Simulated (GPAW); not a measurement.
# Where the electrons go in NiTe

NiTe, hexagonal, space group P6₃/mmc (No. 194); a = 4.029 Å and c = 5.277 Å. Plotted is the PBE density from GPAW (a 450 eV cutoff and 7 × 7 × 5 k-points) minus the superposed densities of free spherical atoms, in a plane that holds the shortest Ni–Ni distance. The geometry is the one relaxed with PBE. The run is spin-polarised and started ferromagnetic. Green marks more electrons than in the free atoms, pink fewer; grey discs hide the 0.65 Å about each nucleus in or near the plane.

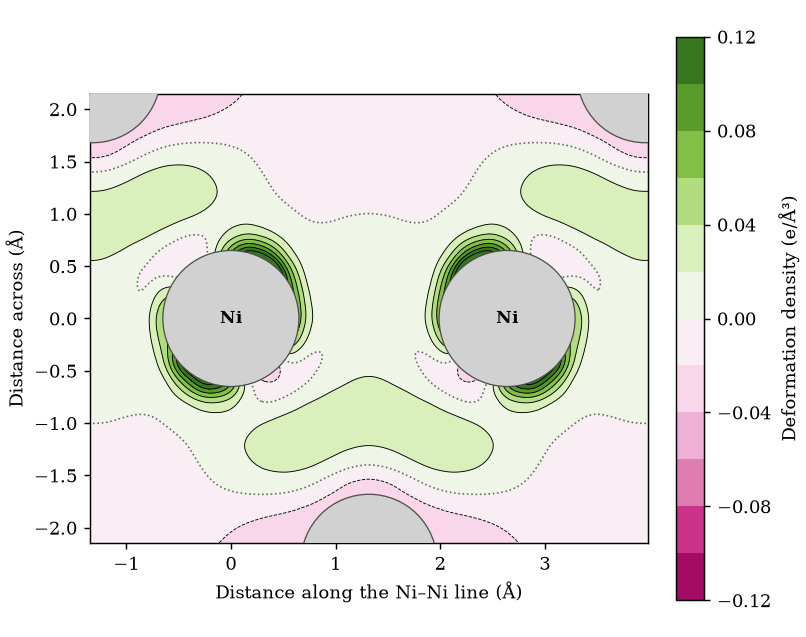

The two atoms are 2.64 Å apart. Halfway between them the deformation density is 0.014 e/Å³. The run says nothing on whether this crystal structure is the stable one.

Unless a measurement is named, the values are calculated.

Run time: 41 s on 4 MPI ranks of Arm Neoverse N1, shared host (GPAW, SCF and density, PBE, spin-polarised, NiTe, 4 atoms, k-mesh 7×7×5, cutoff 450 eV).
